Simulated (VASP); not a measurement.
# 1T-SnS2 monolayer under biaxial strain, part 5 of 7

Aim: strain 1T-SnS2 monolayer in both directions of its plane and follow energy, thickness and gap.

VASP 6.6.1, plane waves and PAW; the level of theory is named at each step.

So far. Step 11 (Strained, atoms relaxed, biaxial strain -0.01): The run ended after 3 ionic steps, 0.002 eV below its first step, once the forces on the free atoms met EDIFFG = -0.015.

### 13. Strained, atoms relaxed, biaxial strain 0

This step: PBE with D3(BJ); plane waves and PAW (Sn, S) (VASP 6.6.1).

INCAR

```
SYSTEM = SnS2
PREC = Normal
ENCUT = 350
EDIFF = 1E-06
NELM = 120
ISMEAR = 0
SIGMA = 0.03
LREAL = .FALSE.
ALGO = Fast
GGA = PE
IVDW = 12
NBANDS = 14
LORBIT = 11
LWAVE = .FALSE.
LCHARG = .FALSE.
KPAR = 4
IBRION = 2
NSW = 30
ISIF = 2
EDIFFG = -0.015
POTIM = 0.4
MAXMIX = 40
IDIPOL = 3
LDIPOL = .TRUE.
DIPOL = 0.5 0.5 0.5
```

POSCAR

```
SnS2
1.0
    3.6605172478      0.0000000000      0.0000000000
   -1.8302586239      3.1701009276      0.0000000000
    0.0000000000      0.0000000000     22.0000000000
Sn S
1 2
Direct
    0.0000000000      0.0000000000      0.5000000000
    0.3333333333      0.6666666667      0.4325208170
    0.6666666667      0.3333333333      0.5674791830
```

KPOINTS

```
Automatic mesh
0
Gamma
9 9 1
0 0 0
```

PAW data sets: Sn and S (PBE family, release 64).

Command:

```bash
> mpirun -np 4 vasp_std
```

The program printed:

```text
[... set-up lines as in an earlier step ...]
 entering main loop
       N       E                     dE             d eps       ncg     rms          rms(c)
[... 5 cycles as in an earlier step ...]
RMM:   6    -0.133048339519E+02    0.51022E+00   -0.63607E-01   336   0.368E+00    0.561E+00
RMM:   7    -0.132634182826E+02    0.41416E-01   -0.53762E-01   336   0.357E+00    0.128E+00
RMM:   8    -0.132378358800E+02    0.25582E-01   -0.76925E-02   336   0.163E+00    0.235E-01
RMM:   9    -0.132380627447E+02   -0.22686E-03   -0.71918E-03   339   0.649E-01    0.134E-01
[...]
RMM:  16    -0.132382801952E+02   -0.67434E-05   -0.13423E-06   249   0.601E-03    0.599E-03
RMM:  17    -0.132382956326E+02   -0.15437E-04   -0.16497E-06   250   0.610E-03    0.268E-03
RMM:  18    -0.132382962704E+02   -0.63786E-06   -0.19635E-07   227   0.230E-03
   1 F= -.13936181E+02 E0= -.13936181E+02  d E =-.139362E+02
[...]
reached required accuracy - stopping structural energy minimisation
```

It took 7.4 s on 4 MPI ranks of Intel Xeon Platinum 8559C (Emerald Rapids), shared host; peak memory 0.75 GiB; 26 s of CPU time.

OUTCAR, selected parts (step 13):

```text
 Edisp (eV)   -0.69788

  Total      -0.01771    -0.01771    -0.01918     0.00000     0.00000     0.00000
  in kB      -0.11112    -0.11112    -0.12035     0.00000     0.00000     0.00000
  external pressure =       -0.11 kB  Pullay stress =        0.00 kB

 POSITION                                       TOTAL-FORCE (eV/Angst)
 -----------------------------------------------------------------------------------
      0.00000      0.00000     11.00000        -0.000000      0.000000      0.000000
     -0.00000      2.11340      9.51546         0.000000      0.000000      0.003982
      1.83026      1.05670     12.48454        -0.000000     -0.000000     -0.003982
 -----------------------------------------------------------------------------------
    total drift:                                0.000000     -0.000000      0.000000

  FREE ENERGIE OF THE ION-ELECTRON SYSTEM (eV)
  ---------------------------------------------------
  free  energy   TOTEN  =       -13.9361805180 eV

  energy  without entropy=      -13.9361805180  energy(sigma->0) =      -13.93618052

[... 3 parts as in an earlier step ...]

[... 1 further part left out ...]
[key lines of the parts left out:]
E-fermi :  -3.8447
```

The start already met the threshold, so nothing moved, which says little where the restoring forces are soft.

### 14. Strained, levels with spin-orbit coupling, biaxial strain 0

This step: PBE with D3(BJ), spin-orbit coupling; plane waves and PAW (Sn, S) (VASP 6.6.1).

INCAR

```
SYSTEM = SnS2
PREC = Normal
ENCUT = 350
EDIFF = 1E-06
NELM = 120
ISMEAR = 0
SIGMA = 0.03
LREAL = .FALSE.
ALGO = Fast
GGA = PE
IVDW = 12
LNONCOLLINEAR = .TRUE.
MAGMOM = 0 0 0 0 0 0 0 0 0
NBANDS = 28
GGA_COMPAT = .FALSE.
LASPH = .TRUE.
LSORBIT = .TRUE.
LWAVE = .FALSE.
LCHARG = .FALSE.
KPAR = 4
IDIPOL = 3
LDIPOL = .TRUE.
DIPOL = 0.5 0.5 0.5
LVHAR = .TRUE.
LVACPOTAV = .TRUE.
```

POSCAR is that of step 13.

KPOINTS is that of step 13.

KPOINTS_OPT

```
Line mode
14
Line-mode
Reciprocal
  0.00000000   0.00000000   0.00000000 GAMMA
  0.50000000   0.00000000   0.00000000 M

  0.50000000   0.00000000   0.00000000 M
  0.33333333   0.33333333   0.00000000 K

  0.33333333   0.33333333   0.00000000 K
  0.00000000   0.00000000   0.00000000 GAMMA
```

Command:

```bash
> mpirun -np 4 vasp_ncl
```

The program printed:

```text
[... set-up lines as in an earlier step ...]
 entering main loop
       N       E                     dE             d eps       ncg     rms          rms(c)
DAV:   1     0.105706400368E+03    0.10571E+03   -0.39192E+03   688   0.585E+02
DAV:   2     0.229252681051E+01   -0.10341E+03   -0.97588E+02  1084   0.140E+02
DAV:   3    -0.133370523695E+02   -0.15630E+02   -0.15435E+02   844   0.611E+01
DAV:   4    -0.138242639744E+02   -0.48721E+00   -0.48492E+00   928   0.136E+01
[...]
RMM:  19    -0.132684280101E+02   -0.16418E-05   -0.16508E-07   589   0.178E-03    0.332E-04
RMM:  20    -0.132684294286E+02   -0.14185E-05   -0.62285E-08   550   0.127E-03    0.444E-04
RMM:  21    -0.132684297991E+02   -0.37048E-06   -0.13897E-08   405   0.891E-04
 [... a notice as in an earlier step ...]

   1 F= -.13966314E+02 E0= -.13966314E+02  d E =-.867117E-15  mag=     0.0000     0.0000    -0.0000
 Start KPOINTS_OPT (optional k-point list driver)
k-point batch [1-12\42]
       N       E                     dE             ncg
DAV:   1    -0.303827181040E+03   -0.20515E+04      696
DAV:   2    -0.142628872036E+04   -0.11225E+04     1080
DAV:   3    -0.161858359779E+04   -0.19229E+03      856
DAV:   4    -0.162466999965E+04   -0.60864E+01      992
DAV:   5    -0.162483115985E+04   -0.16116E+00      916
DAV:   6    -0.162483661837E+04   -0.54585E-02      956
DAV:   7    -0.162483684268E+04   -0.22431E-03      984
DAV:   8    -0.162483685013E+04   -0.74533E-05      828
DAV:   9    -0.162483685059E+04   -0.45619E-06      736
[...]
k-point batch [37-42\42]
       N       E                     dE             ncg
DAV:   1     0.184153760035E+04   -0.40021E+03      352
DAV:   2     0.131802901900E+04   -0.52351E+03      492
DAV:   3     0.121848521325E+04   -0.99544E+02      432
DAV:   4     0.121505629390E+04   -0.34289E+01      512
DAV:   5     0.121495882898E+04   -0.97465E-01      428
DAV:   6     0.121495522044E+04   -0.36085E-02      492
DAV:   7     0.121495510433E+04   -0.11610E-03      444
DAV:   8     0.121495509763E+04   -0.67088E-05      428
DAV:   9     0.121495509721E+04   -0.41558E-06      356
```

Elapsed: 67 s, on 4 MPI ranks; peak memory 1.5 GiB; 4.3 min of CPU time.

From OUTCAR (step 14):

```text
 Edisp (eV)   -0.69788

  Total      -0.02560    -0.02560    -0.02069    -0.00000     0.00000     0.00000
  in kB      -0.16063    -0.16063    -0.12985    -0.00000     0.00000     0.00000
  external pressure =       -0.15 kB  Pullay stress =        0.00 kB

 POSITION                                       TOTAL-FORCE (eV/Angst)
 -----------------------------------------------------------------------------------
      0.00000      0.00000     11.00000        -0.000000      0.000000      0.000000
     -0.00000      2.11340      9.51546        -0.000000      0.000000      0.004202
      1.83026      1.05670     12.48454         0.000000     -0.000000     -0.004202
 -----------------------------------------------------------------------------------
    total drift:                                0.000000      0.000000     -0.000000

  FREE ENERGIE OF THE ION-ELECTRON SYSTEM (eV)
  ---------------------------------------------------
  free  energy   TOTEN  =       -13.9663140466 eV

  energy  without entropy=      -13.9663140466  energy(sigma->0) =      -13.96631405

[... 2 parts as in an earlier step ...]

[... 1 further part left out ...]
[key lines of the parts left out:]
E-fermi :  -3.8769
```

On-site spin-orbit energy by atom:

```csv
atom,on-site spin-orbit energy (eV)
Sn1,-0.0499
S2,-0.0022
S3,-0.0022
```

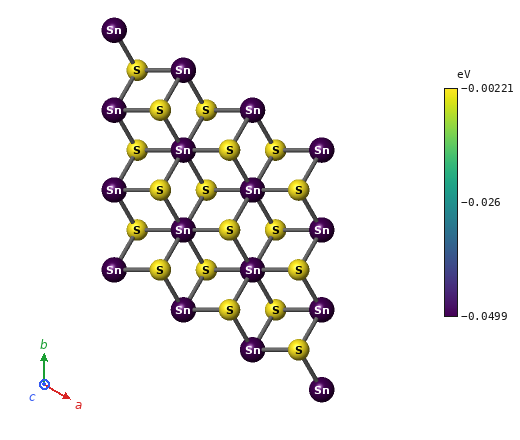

Atoms coloured by on-site spin-orbit energy. 3×3×1 cells are drawn. Some periodic images of atoms are drawn too.

### 15. Strained, atoms relaxed, biaxial strain 0.01

This step: PBE with D3(BJ); plane waves and PAW (Sn, S) (VASP 6.6.1).

INCAR

```
SYSTEM = SnS2
PREC = Normal
ENCUT = 350
EDIFF = 1E-06
NELM = 120
ISMEAR = 0
SIGMA = 0.03
LREAL = .FALSE.
ALGO = Fast
GGA = PE
IVDW = 12
NBANDS = 14
LORBIT = 11
LWAVE = .FALSE.
LCHARG = .FALSE.
KPAR = 4
IBRION = 2
NSW = 30
ISIF = 2
EDIFFG = -0.015
POTIM = 0.4
MAXMIX = 40
IDIPOL = 3
LDIPOL = .TRUE.
DIPOL = 0.5 0.5 0.5
```

POSCAR

```
SnS2
1.0
    3.6971224203      0.0000000000      0.0000000000
   -1.8485612101      3.2018019369      0.0000000000
    0.0000000000      0.0000000000     22.0000000000
Sn S
1 2
Direct
    0.0000000000      0.0000000000      0.5000000000
    0.3333333333      0.6666666667      0.4325208170
    0.6666666667      0.3333333333      0.5674791830
```

KPOINTS is that of step 14.

Command:

```bash
> mpirun -np 4 vasp_std
```

The program printed:

```text
[... set-up lines as in an earlier step ...]
 entering main loop
       N       E                     dE             d eps       ncg     rms          rms(c)
DAV:   1     0.105646520262E+03    0.10565E+03   -0.39944E+03   336   0.580E+02
DAV:   2    -0.387828160342E-02   -0.10565E+03   -0.98751E+02   570   0.132E+02
DAV:   3    -0.134468062506E+02   -0.13443E+02   -0.13251E+02   420   0.577E+01
DAV:   4    -0.138084969956E+02   -0.36169E+00   -0.35957E+00   462   0.117E+01
[...]
RMM:  14    -0.132445360663E+02   -0.10366E-04   -0.38206E-06   290   0.133E-02    0.362E-03
RMM:  15    -0.132445735052E+02   -0.37439E-04   -0.78684E-06   319   0.130E-02    0.123E-02
RMM:  16    -0.132445738113E+02   -0.30607E-06   -0.94106E-07   244   0.598E-03
   1 F= -.13927618E+02 E0= -.13927618E+02  d E =-.139276E+02
[...]
2 F= -.13928828E+02 E0= -.13928828E+02  d E =-.120996E-02
[...]
3 F= -.13929403E+02 E0= -.13929403E+02  d E =-.178474E-02
[...]
4 F= -.13929010E+02 E0= -.13929010E+02  d E =-.139218E-02
[...]
5 F= -.13929500E+02 E0= -.13929500E+02  d E =-.188138E-02
[...]
reached required accuracy - stopping structural energy minimisation
```

Run time: 15 s. Hardware: 4 MPI ranks; peak memory 0.8 GiB; 56 s of CPU time.

Parts of OUTCAR (step 15):

```text
 Edisp (eV)   -0.68597

 Edisp (eV)   -0.68498

  Total      -0.66050    -0.66050    -0.00828    -0.00000     0.00000     0.00000
  in kB      -4.06354    -4.06354    -0.05096    -0.00000     0.00000     0.00000
  external pressure =       -2.73 kB  Pullay stress =        0.00 kB

 POSITION                                       TOTAL-FORCE (eV/Angst)
 -----------------------------------------------------------------------------------
      0.00000      0.00000     11.00000        -0.000000      0.000000      0.000000
     -0.00000      2.13453      9.52871         0.000000      0.000000     -0.002534
      1.84856      1.06727     12.47129         0.000000     -0.000000      0.002534
 -----------------------------------------------------------------------------------
    total drift:                                0.000000      0.000000      0.000000

  FREE ENERGIE OF THE ION-ELECTRON SYSTEM (eV)
  ---------------------------------------------------
  free  energy   TOTEN  =       -13.9294995660 eV

  energy  without entropy=      -13.9294995660  energy(sigma->0) =      -13.92949957

[... 2 parts as in an earlier step ...]

[... 2 further parts left out ...]
[key lines of the parts left out:]
E-fermi :  -3.9889
```

The run ended after 5 ionic steps, 0.002 eV below its first step, once the forces on the free atoms met EDIFFG = -0.015.

### 16. Strained, levels with spin-orbit coupling, biaxial strain 0.01

This step: PBE with D3(BJ), spin-orbit coupling; plane waves and PAW (Sn, S) (VASP 6.6.1).

INCAR

```
SYSTEM = SnS2
PREC = Normal
ENCUT = 350
EDIFF = 1E-06
NELM = 120
ISMEAR = 0
SIGMA = 0.03
LREAL = .FALSE.
ALGO = Fast
GGA = PE
IVDW = 12
LNONCOLLINEAR = .TRUE.
MAGMOM = 0 0 0 0 0 0 0 0 0
NBANDS = 28
GGA_COMPAT = .FALSE.
LASPH = .TRUE.
LSORBIT = .TRUE.
LWAVE = .FALSE.
LCHARG = .FALSE.
KPAR = 4
IDIPOL = 3
LDIPOL = .TRUE.
DIPOL = 0.5 0.5 0.5
LVHAR = .TRUE.
LVACPOTAV = .TRUE.
```

POSCAR

```
SnS2
1.0
    3.6971224203      0.0000000000      0.0000000000
   -1.8485612101      3.2018019369      0.0000000000
    0.0000000000      0.0000000000     22.0000000000
Sn S
1 2
Direct
    0.0000000000      0.0000000000      0.5000000000
    0.3333333333      0.6666666667      0.4331230421
    0.6666666667      0.3333333333      0.5668769579
```

KPOINTS is that of step 15.

KPOINTS_OPT is that of step 14.

Command:

```bash
> mpirun -np 4 vasp_ncl
```

The program printed:

```text
[... set-up lines as in an earlier step ...]
 entering main loop
       N       E                     dE             d eps       ncg     rms          rms(c)
DAV:   1     0.108874829611E+03    0.10887E+03   -0.39092E+03   672   0.586E+02
DAV:   2     0.377986636416E+01   -0.10509E+03   -0.98807E+02  1024   0.139E+02
DAV:   3    -0.132554952158E+02   -0.17035E+02   -0.16773E+02   856   0.632E+01
DAV:   4    -0.138306671390E+02   -0.57517E+00   -0.57169E+00   912   0.146E+01
[...]
RMM:  18    -0.132745347624E+02   -0.71108E-05   -0.60112E-07   728   0.297E-03    0.428E-04
RMM:  19    -0.132745359698E+02   -0.12074E-05   -0.15434E-07   610   0.180E-03    0.356E-04
RMM:  20    -0.132745366313E+02   -0.66152E-06   -0.34330E-08   458   0.107E-03
 [... a notice as in an earlier step ...]

   1 F= -.13959520E+02 E0= -.13959520E+02  d E =-.463185E-11  mag=     0.0000     0.0000     0.0000
 Start KPOINTS_OPT (optional k-point list driver)
k-point batch [1-12\42]
       N       E                     dE             ncg
DAV:   1    -0.309507708338E+03   -0.20059E+04      680
DAV:   2    -0.144103537035E+04   -0.11315E+04     1080
DAV:   3    -0.162803562579E+04   -0.18700E+03      848
DAV:   4    -0.163366457877E+04   -0.56290E+01     1004
DAV:   5    -0.163379338904E+04   -0.12881E+00      944
DAV:   6    -0.163379732182E+04   -0.39328E-02      952
DAV:   7    -0.163379747378E+04   -0.15196E-03      960
DAV:   8    -0.163379747911E+04   -0.53360E-05      812
DAV:   9    -0.163379747933E+04   -0.21493E-06      664
[...]
k-point batch [37-42\42]
       N       E                     dE             ncg
DAV:   1     0.178903111685E+04   -0.38385E+03      336
DAV:   2     0.124005457157E+04   -0.54898E+03      524
DAV:   3     0.113229241981E+04   -0.10776E+03      448
DAV:   4     0.112881712666E+04   -0.34753E+01      492
DAV:   5     0.112872056889E+04   -0.96558E-01      444
DAV:   6     0.112871659062E+04   -0.39783E-02      464
DAV:   7     0.112871643264E+04   -0.15798E-03      460
DAV:   8     0.112871642641E+04   -0.62331E-05      440
DAV:   9     0.112871642602E+04   -0.38299E-06      336
```

It took 64 s on 4 MPI ranks; peak memory 1.6 GiB.

OUTCAR, selected parts (step 16):

```text
 Edisp (eV)   -0.68498

  Total      -0.66964    -0.66964    -0.00746    -0.00000    -0.00000     0.00000
  in kB      -4.11976    -4.11976    -0.04588    -0.00000    -0.00000     0.00000
  external pressure =       -2.76 kB  Pullay stress =        0.00 kB

 POSITION                                       TOTAL-FORCE (eV/Angst)
 -----------------------------------------------------------------------------------
      0.00000      0.00000     11.00000         0.000000      0.000000      0.000000
     -0.00000      2.13453      9.52871        -0.000000      0.000000      0.000084
      1.84856      1.06727     12.47129         0.000000      0.000000     -0.000084
 -----------------------------------------------------------------------------------
    total drift:                                0.000000     -0.000000      0.000000

  FREE ENERGIE OF THE ION-ELECTRON SYSTEM (eV)
  ---------------------------------------------------
  free  energy   TOTEN  =       -13.9595196988 eV

  energy  without entropy=      -13.9595196988  energy(sigma->0) =      -13.95951970

[... 2 parts as in an earlier step ...]

[... 1 further part left out ...]
[key lines of the parts left out:]
E-fermi :  -4.0293
```

On-site spin-orbit energy by atom:

```
atom  on-site spin-orbit energy (eV)
 Sn1                         -0.0497
  S2                         -0.0022
  S3                         -0.0022
```

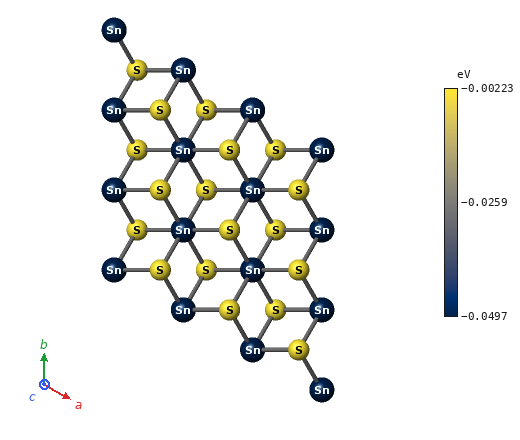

Atoms coloured by on-site spin-orbit energy. 3×3×1 cells are drawn. Some periodic images of atoms are drawn too.

### 17. Strained, atoms relaxed, biaxial strain 0.02

This step: PBE with D3(BJ); plane waves and PAW (Sn, S) (VASP 6.6.1).

INCAR

```
SYSTEM = SnS2
PREC = Normal
ENCUT = 350
EDIFF = 1E-06
NELM = 120
ISMEAR = 0
SIGMA = 0.03
LREAL = .FALSE.
ALGO = Fast
GGA = PE
IVDW = 12
NBANDS = 14
LORBIT = 11
LWAVE = .FALSE.
LCHARG = .FALSE.
KPAR = 4
IBRION = 2
NSW = 30
ISIF = 2
EDIFFG = -0.015
POTIM = 0.4
MAXMIX = 40
IDIPOL = 3
LDIPOL = .TRUE.
DIPOL = 0.5 0.5 0.5
```

POSCAR

```
SnS2
1.0
    3.7337275928      0.0000000000      0.0000000000
   -1.8668637964      3.2335029462      0.0000000000
    0.0000000000      0.0000000000     22.0000000000
Sn S
1 2
Direct
    0.0000000000      0.0000000000      0.5000000000
    0.3333333333      0.6666666667      0.4325208170
    0.6666666667      0.3333333333      0.5674791830
```

KPOINTS is that of step 16.

Command:

```bash
> mpirun -np 4 vasp_std
```

The program printed:

```text
[... set-up lines as in an earlier step ...]
 entering main loop
       N       E                     dE             d eps       ncg     rms          rms(c)
DAV:   1     0.101203692513E+03    0.10120E+03   -0.38707E+03   344   0.573E+02
DAV:   2    -0.796707919147E+00   -0.10200E+03   -0.95414E+02   570   0.130E+02
DAV:   3    -0.134508402952E+02   -0.12654E+02   -0.12426E+02   450   0.558E+01
DAV:   4    -0.137980398479E+02   -0.34720E+00   -0.34581E+00   444   0.114E+01
[...]
RMM:  16    -0.132348624505E+02   -0.13925E-05   -0.46807E-07   240   0.437E-03    0.620E-03
RMM:  17    -0.132348802502E+02   -0.17800E-04   -0.27968E-06   276   0.641E-03    0.255E-03
RMM:  18    -0.132348806662E+02   -0.41606E-06   -0.31600E-07   237   0.311E-03
   1 F= -.13903480E+02 E0= -.13903480E+02  d E =-.139035E+02
[...]
N       E                     dE             d eps       ncg     rms          rms(c)
DAV:   1    -0.132368883952E+02   -0.20081E-02   -0.20792E-01   402   0.243E+00    0.269E-01
[...]
RMM:  15    -0.132377555793E+02   -0.14210E-05   -0.97632E-08   213   0.219E-03    0.930E-04
RMM:  16    -0.132377558596E+02   -0.28027E-06   -0.95556E-09   135   0.124E-03
   2 F= -.13907817E+02 E0= -.13907817E+02  d E =-.433709E-02
 trial-energy change:   -0.004337  1 .order   -0.004330   -0.005367   -0.003294
 step:   2.5892(harm=  2.5892)  dis= 0.02635  next Energy=   -13.910428 (dE=-0.695E-02)
[...]
N       E                     dE             d eps       ncg     rms          rms(c)
DAV:   1    -0.132358616770E+02    0.18939E-02   -0.52482E-01   342   0.386E+00    0.437E-01
RMM:   2    -0.132375747529E+02   -0.17131E-02   -0.20116E-02   336   0.980E-01    0.130E-01
RMM:   3    -0.132379580841E+02   -0.38333E-03   -0.41487E-03   338   0.450E-01    0.398E-02
RMM:   4    -0.132380601987E+02   -0.10211E-03   -0.96680E-04   376   0.212E-01    0.538E-02
[...]
RMM:   8    -0.132380420297E+02    0.83460E-05   -0.43420E-05   336   0.280E-02    0.189E-02
RMM:   9    -0.132380441863E+02   -0.21566E-05   -0.27293E-05   336   0.257E-02    0.112E-02
RMM:  10    -0.132380435780E+02    0.60828E-06   -0.18723E-06   260   0.115E-02
   3 F= -.13910416E+02 E0= -.13910416E+02  d E =-.693599E-02
[...]
reached required accuracy - stopping structural energy minimisation
```

Elapsed: 18 s, on 4 MPI ranks; peak memory 0.79 GiB; 70 s of CPU time.

Parts of OUTCAR (step 17):

```text
 Edisp (eV)   -0.67006

 Edisp (eV)   -0.67237

  Total      -1.27212    -1.27212    -0.01464    -0.00000     0.00000     0.00000
  in kB      -7.67361    -7.67361    -0.08830    -0.00000     0.00000     0.00000
  external pressure =       -5.15 kB  Pullay stress =        0.00 kB

 POSITION                                       TOTAL-FORCE (eV/Angst)
 -----------------------------------------------------------------------------------
      0.00000      0.00000     11.00000        -0.000000      0.000000      0.000000
     -0.00000      2.15567      9.54181        -0.000000      0.000000     -0.000353
      1.86686      1.07783     12.45819         0.000000      0.000000      0.000353
 -----------------------------------------------------------------------------------
    total drift:                                0.000000     -0.000000      0.000000

  FREE ENERGIE OF THE ION-ELECTRON SYSTEM (eV)
  ---------------------------------------------------
  free  energy   TOTEN  =       -13.9104160254 eV

  energy  without entropy=      -13.9104160254  energy(sigma->0) =      -13.91041603

[... 2 parts as in an earlier step ...]

[... 2 further parts left out ...]
[key lines of the parts left out:]
E-fermi :  -4.1298
```

The run ended after 3 ionic steps, 0.007 eV below its first step, once the forces on the free atoms met EDIFFG = -0.015.

[end of part 5 of 7]

[Lines on the potential files, build, host, timing and source positions are cut from VASP's logs without a mark.]

[Logs are printed without paths, hosts, clocks, repeated set-up lines and the standing remarks that a program may print on its own settings, such as how far it seeks lower states.]

[Hosts, paths, dates, database ids (printed as entryN), source tags and the programs' standing remarks are cut or masked in the printed files.]

[Runs that stopped without an error message from VASP are left out.]

[In band tables of VASP the shares of atoms and orbitals are scaled to a sum of 1 inside the atoms' spheres.]
